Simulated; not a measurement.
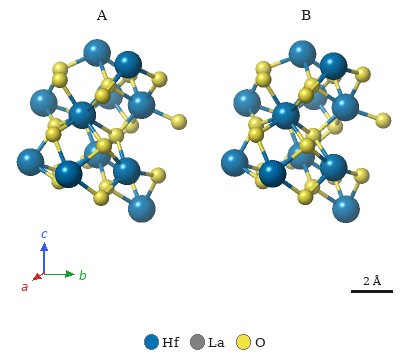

Two geometries of a defect cell of composition Hf31LaO63 (cell charge +2), drawn at one scale. One is the start of a relaxation, the other its converged end. The picture is a ball-and-stick view of the atoms within 4.2 Å of the atom that moves most (axes of the cell of the calculation (origin shifted)), seen slightly off an axis.

Method: DFT, PBEsol, PAW, plane waves. Settings: plane-wave cutoff 420 eV; k-point mesh 1 × 1 × 1; mesh shifted by (0.25, 0.25, 0.25); collinear spin; atoms relaxed in a fixed cell; force threshold 0.03 eV/Å; at most 80 steps.

**Which geometry has the lower energy?**

Structure A is the relaxed one. The energy falls by 4.360 eV per cell of the calculation in 5 geometry steps. The largest force component goes from 4.3 to 0.026 eV/Å. The atom that moves furthest is an O atom (0.35 Å along +b). By element the largest moves are O 0.35 Å, Hf 0.26 Å, La 0.24 Å. The lattice vectors keep their values. Near-neighbour distances that change, for instance: Hf–Hf 3.411 → 3.794 Å, Hf–Hf 3.322 → 3.506 Å, Hf–Hf 3.550 → 3.385 Å, Hf–O 2.202 → 2.365 Å. Among the angles between lasting bonds that change: Hf–O–Hf 103.0° → 128.8°, O–Hf–O 135.2° → 116.6°, O–Hf–O 148.0° → 164.1°. Cost: 11 s on 1 × NVIDIA GB200 with 8 threads of Arm Neoverse-V2, peak memory 2.3 GiB.

Limits of the set-up: the cell is charged, on a uniform background, and energies carry no finite-size correction.
